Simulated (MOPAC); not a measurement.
**C2H8O2Sn: property calculation (part 1 of 2)**

- system: C2H8O2Sn
- method: PM7, closed shell, dispersion built in (MOPAC 23.2.5)

The geometry was optimised with PM7.

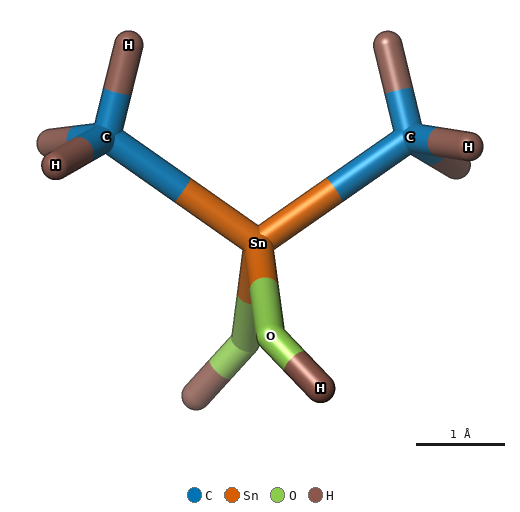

Fig. 1: The input geometry (stick view, seen on its broad side). Sticks mark near contacts.

## Input file (mol.mop)
```
PM7 1SCF MULLIK VECTORS LOCALIZE AUX(PRECISION=6) T=10M THREADS=1
C2H8O2Sn

C      0.000000 +1     0.000000 +1     0.000000 +1
Sn     2.140096 +1     0.000000 +1     0.000000 +1
C      2.890618 +1     2.004190 +1     0.000000 +1
O      2.715078 +1    -0.942967 +1     1.538583 +1
O      2.816714 +1    -0.863559 +1    -1.544384 +1
H     -0.382609 +1    -0.336536 +1    -0.964280 +1
H     -0.366037 +1    -0.680013 +1     0.773039 +1
H     -0.403963 +1     0.991420 +1     0.201657 +1
H      3.591068 +1     2.130522 +1    -0.829317 +1
H      3.417502 +1     2.217091 +1     0.930846 +1
H      2.091388 +1     2.735251 +1    -0.115865 +1
H      3.486896 +1    -1.145009 +1     1.962105 +1
H      2.743043 +1    -1.662179 +1    -1.960423 +1
```

Run on 1 thread of Arm Neoverse N1, 98 GiB of memory available, shared host.

Launch command:
```bash
mopac mol.mop
```

## The program's output
```
MOPAC v23.2.5
PM7 CALCULATION RESULTS

 *  PM7        - The PM7 Hamiltonian to be used
 *  1SCF       - DO 1 SCF AND THEN STOP
 *  THREADS=1  - MULTI-THREADING NOT USED
 *  AUX        - OUTPUT AUXILIARY INFORMATION
 *  VECTORS    - FINAL EIGENVECTORS TO BE PRINTED
 *  LOCALIZE   - LOCALIZED ORBITALS TO BE PRINTED
 *  MULLIK     - THE MULLIKEN ANALYSIS TO BE PERFORMED
PM7 1SCF MULLIK VECTORS LOCALIZE AUX(PRECISION=6) T=10M THREADS=1
 C2H8O2Sn

   ATOM   CHEMICAL          X               Y               Z
  NUMBER   SYMBOL      (ANGSTROMS)     (ANGSTROMS)     (ANGSTROMS)

     1       C          0.00000000  *   0.00000000  *   0.00000000  *
     2      Sn          2.14009600  *   0.00000000  *   0.00000000  *
     3       C          2.89061800  *   2.00419000  *   0.00000000  *
     4       O          2.71507800  *  -0.94296700  *   1.53858300  *
     5       O          2.81671400  *  -0.86355900  *  -1.54438400  *
     6       H         -0.38260900  *  -0.33653600  *  -0.96428000  *
     7       H         -0.36603700  *  -0.68001300  *   0.77303900  *
     8       H         -0.40396300  *   0.99142000  *   0.20165700  *
     9       H          3.59106800  *   2.13052200  *  -0.82931700  *
    10       H          3.41750200  *   2.21709100  *   0.93084600  *
    11       H          2.09138800  *   2.73525100  *  -0.11586500  *
    12       H          3.48689600  *  -1.14500900  *   1.96210500  *
    13       H          2.74304300  *  -1.66217900  *  -1.96042300  *

          CARTESIAN COORDINATES

    NO.       ATOM           X           Y           Z

     1         C          0.0000      0.0000      0.0000
     2        Sn          2.1401      0.0000      0.0000
     3         C          2.8906      2.0042      0.0000
     4         O          2.7151     -0.9430      1.5386
     5         O          2.8167     -0.8636     -1.5444
     6         H         -0.3826     -0.3365     -0.9643
     7         H         -0.3660     -0.6800      0.7730
     8         H         -0.4040      0.9914      0.2017
     9         H          3.5911      2.1305     -0.8293
    10         H          3.4175      2.2171      0.9308
    11         H          2.0914      2.7353     -0.1159
    12         H          3.4869     -1.1450      1.9621
    13         H          2.7430     -1.6622     -1.9604

           Empirical Formula: C2 H8 O2 Sn  =    13 atoms

      MOLECULAR POINT GROUP   :   C2

      RHF CALCULATION, NO. OF DOUBLY OCCUPIED LEVELS = 16

 ALL CONVERGERS ARE NOW FORCED ON
 SHIFT=10, PULAY ON, CAMP-KING ON
 AND ITERATION COUNTER RESET

 -------------------------------------------------------------------------------
 PM7 1SCF MULLIK VECTORS LOCALIZE AUX(PRECISION=6) T=10M THREADS=1
 C2H8O2Sn

     1SCF WAS SPECIFIED, SO BFGS WAS NOT USED
     SCF FIELD WAS ACHIEVED

                              PM7 CALCULATION

          FINAL HEAT OF FORMATION =       -109.89145 KCAL/MOL =    -459.78584 KJ/MOL

          COSMO AREA              =        137.85 SQUARE ANGSTROMS
          COSMO VOLUME            =        128.61 CUBIC ANGSTROMS

          IONIZATION POTENTIAL    =         10.509392 EV
          HOMO LUMO ENERGIES (EV) =        -10.509  1.785
          NO. OF FILLED LEVELS    =         16
          MOLECULAR WEIGHT        =        182.7740         POINT GROUP:  C2

          MOLECULAR DIMENSIONS (Angstroms)

            Atom       Atom       Distance
            H     9    H     7     5.11129
            H     6    H    12     4.63910
            H    13    H    11     4.58273

          SCF CALCULATIONS        =          1

          WALL-CLOCK TIME         =      0.336 SECONDS
          COMPUTATION TIME        =      0.339 SECONDS

   ATOM   CHEMICAL          X               Y               Z
  NUMBER   SYMBOL      (ANGSTROMS)     (ANGSTROMS)     (ANGSTROMS)

     1       C          0.00000000  *   0.00000000  *   0.00000000  *
     2      Sn          2.14009600  *   0.00000000  *   0.00000000  *
     3       C          2.89061800  *   2.00419000  *   0.00000000  *
     4       O          2.71507800  *  -0.94296700  *   1.53858300  *
     5       O          2.81671400  *  -0.86355900  *  -1.54438400  *
     6       H         -0.38260900  *  -0.33653600  *  -0.96428000  *
     7       H         -0.36603700  *  -0.68001300  *   0.77303900  *
     8       H         -0.40396300  *   0.99142000  *   0.20165700  *
     9       H          3.59106800  *   2.13052200  *  -0.82931700  *
    10       H          3.41750200  *   2.21709100  *   0.93084600  *
    11       H          2.09138800  *   2.73525100  *  -0.11586500  *
    12       H          3.48689600  *  -1.14500900  *   1.96210500  *
    13       H          2.74304300  *  -1.66217900  *  -1.96042300  *

                             CARTESIAN COORDINATES

   1    C        0.000000000     0.000000000     0.000000000
   2   Sn        2.140096000     0.000000000     0.000000000
   3    C        2.890618000     2.004190000     0.000000000
   4    O        2.715078000    -0.942967000     1.538583000
   5    O        2.816714000    -0.863559000    -1.544384000
   6    H       -0.382609000    -0.336536000    -0.964280000
   7    H       -0.366037000    -0.680013000     0.773039000
   8    H       -0.403963000     0.991420000     0.201657000
   9    H        3.591068000     2.130522000    -0.829317000
  10    H        3.417502000     2.217091000     0.930846000
  11    H        2.091388000     2.735251000    -0.115865000
  12    H        3.486896000    -1.145009000     1.962105000
  13    H        2.743043000    -1.662179000    -1.960423000

           Empirical Formula: C2 H8 O2 Sn  =    13 atoms

      MOLECULAR POINT GROUP   :   C2

                EIGENVECTORS

   Root No.       8         9        10        11        12        13        14        15

                 4 a       5 b       5 a       6 b       6 a       7 a       7 b       8 a

               -13.848   -13.399   -13.320   -12.599   -12.457   -11.872   -11.519   -10.919

  S   C    1   -0.0182   -0.0036   -0.0027    0.0029   -0.0068   -0.0197    0.0005   -0.0684
  Px  C    1    0.1289    0.0576    0.0170   -0.2060   -0.2205   -0.1945    0.0076   -0.4220
  Py  C    1    0.5287   -0.2740    0.0416   -0.2897    0.2290    0.0312    0.0062    0.0715
  Pz  C    1    0.0875    0.4629   -0.5309   -0.1423    0.0076   -0.0207   -0.0009    0.0048
  S  Sn    2    0.1443   -0.0019    0.0200    0.0006   -0.1200   -0.2362   -0.0009   -0.3101
  Px Sn    2   -0.0865   -0.0603   -0.0102    0.2215    0.1597    0.0447   -0.0068    0.1346
  Py Sn    2    0.2093   -0.0448    0.0111    0.1509   -0.2319   -0.0593   -0.0069   -0.2003
  Pz Sn    2    0.0178    0.0243    0.0007    0.1025   -0.0029    0.0001   -0.0151    0.0007
  S   C    3   -0.0282    0.0035   -0.0027   -0.0026   -0.0067   -0.0194   -0.0008   -0.0696
  Px  C    3   -0.4584   -0.2273   -0.0493   -0.3454   -0.1327    0.0355    0.0081    0.0859
  Py  C    3   -0.0369    0.1525    0.0056   -0.0893    0.2868    0.1890    0.0089    0.4270
  Pz  C    3   -0.0061    0.4385    0.5551   -0.1374   -0.0066    0.0193   -0.0008   -0.0086
  S   O    4    0.0722   -0.0824    0.0008   -0.0716   -0.1003    0.1237    0.0259    0.0381
  Px  O    4   -0.1175    0.1028    0.0019    0.2256    0.2887   -0.3719   -0.2587   -0.0744
  Py  O    4    0.1191   -0.0505    0.0279    0.4088   -0.1940   -0.4994    0.3149    0.4093
  Pz  O    4    0.0716    0.0796   -0.0039   -0.1173   -0.4181    0.1308    0.5755    0.1989
  S   O    5    0.1018    0.0819    0.0052    0.0680   -0.1040    0.1236   -0.0270    0.0416
  Px  O    5    0.0120   -0.0107   -0.0278    0.4575    0.0731    0.5967    0.2178   -0.3516
  Py  O    5    0.1774    0.1131    0.0137    0.0632   -0.3349    0.1819   -0.3464    0.2117
  Pz  O    5   -0.0850    0.0805    0.0082   -0.1097    0.4191   -0.1423    0.5772   -0.1997
  S   H    6   -0.2112   -0.2487    0.3237    0.2066   -0.0093    0.0417   -0.0032    0.0463
  S   H    7   -0.2261    0.3411   -0.2922    0.1030   -0.0558    0.0099   -0.0037    0.0284
  S   H    8    0.3148   -0.1318   -0.0493   -0.1598    0.2091    0.0584    0.0026    0.1250
  S   H    9   -0.2174   -0.3283   -0.3244   -0.0875   -0.0440    0.0094    0.0032    0.0357
  S   H   10   -0.1778    0.2121    0.3240   -0.2169   -0.0194    0.0371    0.0038    0.0422
  S   H   11    0.2142    0.1587   -0.0154    0.1560    0.2084    0.0603   -0.0007    0.1257
  S   H   12   -0.0415    0.0634   -0.0036    0.0088    0.0360   -0.0555   -0.0046   -0.0266
  S   H   13   -0.0489   -0.0634   -0.0070   -0.0075    0.0371   -0.0550    0.0049   -0.0288

   Root No.      16        17        18        19        20        21        22        23

                 8 b       9 a       9 b      10 a      10 b      11 a      11 b      12 a

               -10.509     1.785     2.689     3.051     3.297     6.089     6.122     6.133

  S   C    1    0.0805   -0.1443   -0.0007   -0.1129    0.1973    0.0058   -0.0121    0.0166
  Px  C    1    0.4755   -0.3493    0.0021   -0.2201    0.3863    0.0076   -0.0211   -0.0035
  Py  C    1    0.0928   -0.0063    0.0026   -0.0173    0.0006    0.3311    0.3387    0.2701
  Pz  C    1   -0.0270    0.0015   -0.0314    0.0030   -0.0000    0.2848    0.3187   -0.3281
  S  Sn    2    0.0021    0.7887   -0.0037   -0.1921   -0.0002    0.0014   -0.0000    0.0008
  Px Sn    2   -0.3059   -0.0495   -0.0011   -0.4453    0.6254    0.0300   -0.0381    0.0237
  Py Sn    2   -0.2105    0.0724   -0.0004    0.6450    0.4315   -0.0390   -0.0281   -0.0306
  Pz Sn    2    0.0531    0.0037    0.8283   -0.0007    0.0161   -0.0001   -0.0449   -0.0020
  S   C    3   -0.0794   -0.1447    0.0018   -0.1137   -0.1966    0.0048    0.0131    0.0162
  Px  C    3    0.2519    0.1285    0.0023    0.0937    0.1358   -0.3459    0.2910   -0.2794
  Py  C    3    0.4072    0.3256   -0.0004    0.2016    0.3600    0.1230   -0.1304    0.1127
  Pz  C    3   -0.0296   -0.0026   -0.0319   -0.0034   -0.0011   -0.2879    0.2989    0.3644
  S   O    4   -0.0844   -0.1322   -0.2533    0.1978    0.0293   -0.0184    0.0188   -0.0118
  Px  O    4    0.2516    0.0087   -0.0356    0.0847   -0.0528   -0.0202    0.0196   -0.0112
  Py  O    4    0.2969   -0.0796   -0.1499    0.0170   -0.0744    0.0034    0.0061    0.0030
  Pz  O    4   -0.0667    0.1057    0.0887   -0.1854    0.0178   -0.0009    0.0045    0.0011
  S   O    5    0.0835   -0.1299    0.2557    0.1953   -0.0295   -0.0182   -0.0200   -0.0143
  Px  O    5    0.3757    0.0691   -0.1516   -0.0432   -0.0886    0.0031    0.0125    0.0013
  Py  O    5    0.1292   -0.0350    0.0169   -0.0740   -0.0231    0.0195    0.0175    0.0136
  Pz  O    5   -0.0626   -0.1059    0.0933    0.1869    0.0166    0.0004    0.0044   -0.0003
  S   H    6   -0.0752   -0.0316    0.0871    0.0022    0.0619    0.3726    0.3992   -0.2285
  S   H    7   -0.1238   -0.0333   -0.0670    0.0227    0.0788    0.0034   -0.0144    0.4145
  S   H    8   -0.0156   -0.0387   -0.0186   -0.0934   -0.0116   -0.3666   -0.3881   -0.2013
  S   H    9    0.1205   -0.0333    0.0722    0.0173   -0.0757   -0.0157    0.0495    0.4608
  S   H   10    0.0794   -0.0320   -0.0838    0.0081   -0.0658    0.4064   -0.3906   -0.2180
  S   H   11    0.0123   -0.0386    0.0108   -0.0943    0.0129   -0.3825    0.3438   -0.2597
  S   H   12    0.0590    0.0618    0.2158   -0.1516   -0.0640    0.0367   -0.0348    0.0216
  S   H   13   -0.0584    0.0603   -0.2178   -0.1484    0.0638    0.0359    0.0372    0.0269

              NET ATOMIC CHARGES AND DIPOLE CONTRIBUTIONS
```
